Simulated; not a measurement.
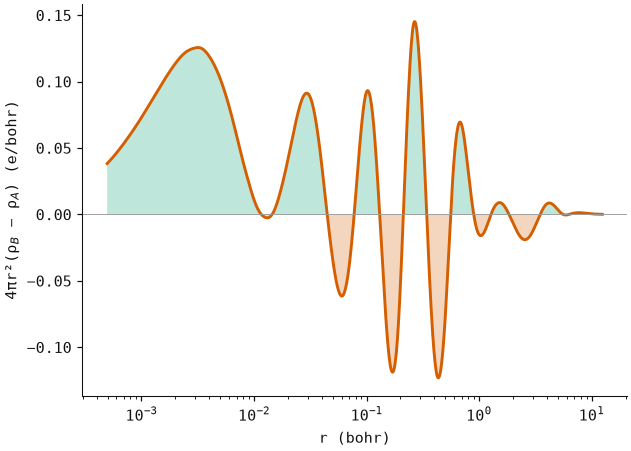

Atomic mendelevium (Md) in [Rn] 5f13 7s2 (high spin) was computed by two methods: LDA (Perdew-Wang); Wu-Cohen GGA. Both runs are scalar-relativistic, spin-polarised and spherical. Computed with the in-house radial solver.

The plot shows the radial density of run B less that of run A; on the logarithmic r axis, areas aren't charges.

A is LDA (Perdew-Wang) and B is Wu-Cohen GGA.

> Where does the charge move between the methods?

B holds 0.048 electrons more than A where the difference is positive (most at r = 0.27 bohr) and as many fewer where it is negative (most at r = 0.43 bohr), out of 101 electrons.

Two timed runs behind this took 0.48 s of wall time each, on one thread of Arm Neoverse N1. The hosts were shared with other jobs.
